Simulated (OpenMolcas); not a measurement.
# BH3 (borane): RI-MP2/def2-TZVPP (RICD fitting, fitting threshold 0.01)

Aim: the energy change on altering one bond length of BH3 (borane) at RI-MP2/def2-TZVPP (RICD fitting, fitting threshold 0.01), from 2 runs. 

The results are computed with OpenMolcas 26.06.

### 1 The structure to begin with

The species is BH3 (4 atoms), meant as a singlet with charge 0. As SMILES, `B`. The shape is that of a PBE0-D4/def2-TZVP optimisation.

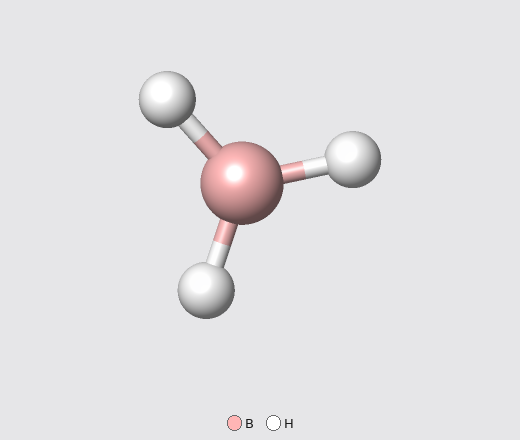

Viewed from a chosen angle; boron pink, hydrogen white.

### 2 The energy at RI-MP2/def2-TZVPP (RICD fitting, fitting threshold 0.01)

job.input reads:

```
>>> EXPORT MOLCAS_PRINT=2
&GATEWAY
BasLib=$CurrDir
Coord
4
bohr
B      0.02626719    -0.02853486    -0.00963760
H      1.85608900     0.72130846     1.07487622
H     -0.52194236    -2.21438107     0.08125822
H     -1.25553404     1.40765699    -1.18466931
Basis=def2-TZVPP
Group=NoSym
RICD
CDThreshold=0.01
&SEWARD
&SCF
PrOrbitals=0
&MBPT2
Frozen=1
```

The basis set def2-TZVPP is read from a file made from the Basis Set Exchange's data (not shown).

The run is started by

```
$ export MOLCAS_MEM=1860
$ pymolcas job.input > job.log
```

Log:

```text
--- Start Module: gateway ---
[...]
--- Stop Module: gateway /rc=_RC_ALL_IS_WELL_ ---
[...]
      Basis functions           73
[...]
--- Start Module: scf ---
[...]
       Convergence after   8 Iterations
[...]
::    Total SCF energy                                -26.4020162834
[...]
      Total spin, S                                     0.0000000000
[...]
      Total electronic charge=    8.000000
      Total            charge=   -0.000000
[...]
      Dipole Moment (debye):
      Origin of the operator (angstrom)=    0.0139   -0.0151   -0.0051
                   X=  6.7121E-05               Y= -3.5793E-05               Z= -1.7629E-04           Total=  1.9200E-04
      Quadrupole Moment (debye*angstrom):
[...]
--- Stop Module: scf /rc=_RC_ALL_IS_WELL_ ---
--- Start Module: mbpt2 ---
[...]
WARNING!
Default frozen orbitals as non valence orbitals is overwritten by user input.
Default values:   1
[...]
       Reference weight ( Cref**2 )         =        0.96165
::    Total MBPT2 energy                              -26.5152852640
[...]
--- Stop Module: mbpt2 /rc=_RC_ALL_IS_WELL_ ---
[...]
```

Run time: 2 s. Hardware: 1 thread of Arm Neoverse V1, shared host; peak memory 0.093 GiB.

### 3 The distorted shape, same level

job.input reads:

```
>>> EXPORT MOLCAS_PRINT=2
&gateway
baslib=$CurrDir
coord
4
bohr
B      1.30806464    -1.46472294     1.16539221
H      3.13788645    -0.71487961     2.24990603
H      0.75985510    -3.65056915     1.25628804
H     -1.25553404     1.40765699    -1.18466931
basis=def2-TZVPP
group=NoSym
ricd
cdthreshold=0.01
&seward
&scf
prorbitals=0
&mbpt2
frozen=1
```

The basis set def2-TZVPP is read from a file made from the Basis Set Exchange's data (not shown).

The run is started by

```
$ export MOLCAS_MEM=1860
$ pymolcas job.input > job.log
```

Log:

```text
--- Start Module: gateway ---
[...]
--- Stop Module: gateway /rc=_RC_ALL_IS_WELL_ ---
[...]
      Basis functions           73
[...]
--- Start Module: scf ---
[...]
       Convergence after  10 Iterations
[...]
::    Total SCF energy                                -26.2422781781
[...]
      Total spin, S                                     0.0000000000
[...]
      Total electronic charge=    8.000000
      Total            charge=   -0.000000
[...]
      Dipole Moment (debye):
      Origin of the operator (angstrom)=    0.6435   -0.7205    0.5721
                   X=  1.5045E+00               Y= -1.6856E+00               Z=  1.3791E+00           Total=  2.6470E+00
      Quadrupole Moment (debye*angstrom):
[...]
--- Stop Module: scf /rc=_RC_ALL_IS_WELL_ ---
--- Start Module: mbpt2 ---
[...]
WARNING!
Default frozen orbitals as non valence orbitals is overwritten by user input.
Default values:   1
[...]
       Reference weight ( Cref**2 )         =        0.93999
::    Total MBPT2 energy                              -26.3626678289
[...]
--- Stop Module: mbpt2 /rc=_RC_ALL_IS_WELL_ ---
[...]
```

It took 2.1 s on 1 thread of Arm Neoverse V1, shared host; peak memory 0.093 GiB.

### 4 Outcome

Level: RI-MP2/def2-TZVPP (RICD fitting, fitting threshold 0.01), 1 core orbital frozen.

| quantity | value |
| --- | --- |
| first shape: total energy | -26.51529 Eh |
| first shape: dipole moment (mean-field density) | 0.00 D |
| first shape: HOMO energy (Hartree–Fock orbitals) | -13.54 eV |
| first shape: LUMO energy (Hartree–Fock orbitals) | 1.47 eV |
| first shape: HOMO–LUMO gap (Hartree–Fock orbitals) | 15.01 eV |
| first shape: correlation energy (1 core orbital frozen) | -113.3 mEh |
| distorted shape: total energy | -26.36267 Eh |
| distorted shape: dipole moment (mean-field density) | 2.65 D |
| distorted shape: HOMO energy (Hartree–Fock orbitals) | -9.27 eV |
| distorted shape: LUMO energy (Hartree–Fock orbitals) | 0.74 eV |
| distorted shape: HOMO–LUMO gap (Hartree–Fock orbitals) | 10.01 eV |
| distorted shape: correlation energy (1 core orbital frozen) | -120.4 mEh |
| energy change with the B1–H4 bond stretched from 1.193 to 2.387 Å | 4.153 eV |

One bond (distorted shape) is far stretched, which a spin-restricted single reference describes badly; perturbation theory on it can break down and give far too much correlation. With the B1–H4 bond stretched from 1.193 to 2.387 Å the energy rises by 4.15 eV (96 kcal/mol). The first shape isn't relaxed at this level, so the change isn't measured from a minimum. A restricted reference can't describe the breaking bond well at this length.
